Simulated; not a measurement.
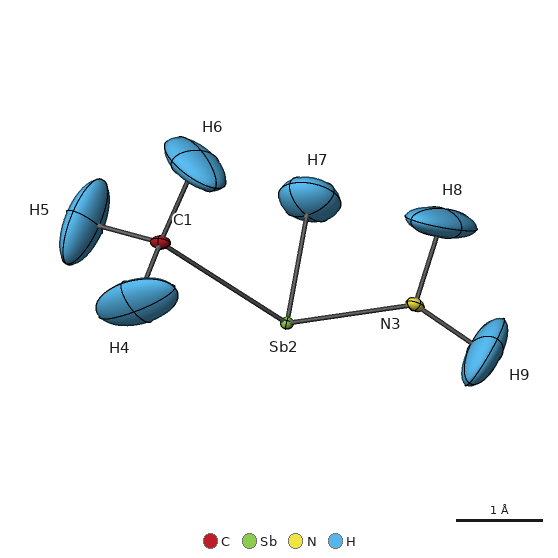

Displacement ellipsoids at the 50 % level, enlarged 1.5 times, from the internal vibrations of the free molecule (harmonic, no overall translation or rotation; no half-axis is drawn under 0.075 Å). Vibrations computed with RKS PBE0-D4/def2-TZVP, core potentials on Sb. Temperature: 0 K (zero-point motion alone).

### Which atom has the largest mean-square displacement?

H5, with U_eq = 0.0276 Å².

### Does H8 move more along its bond or across it?

Across it: the root-mean-square amplitude is 0.072 Å along the bond and up to 0.236 Å across, since bending and torsion are softer than stretching.

Give the displacement parameters, one line for each set of equivalent atoms.

```
atom  U_eq (Å²)   rms amplitudes (Å)
  C1     0.0017  0.021, 0.044, 0.051
 Sb2    0.00005  0.003, 0.006, 0.010
  N3     0.0017  0.026, 0.043, 0.051
  H4     0.0271  0.074, 0.137, 0.239
  H5     0.0276  0.085, 0.145, 0.233
  H6     0.0265  0.080, 0.142, 0.230
  H7     0.0198  0.094, 0.158, 0.160
  H8     0.0267  0.072, 0.139, 0.236
  H9     0.0253  0.081, 0.140, 0.223
```

The PBE0-D4/def2-TZVP vibrational analysis behind this (9 atoms in its input) took 2.1 min of wall time on 2 threads of Arm Neoverse V1. The command was `dft run in.yaml --threads 2 --pin off --events-out ev --progress --plain --max-ram 4352MiB`. The host was shared with other jobs. The program was a development build.
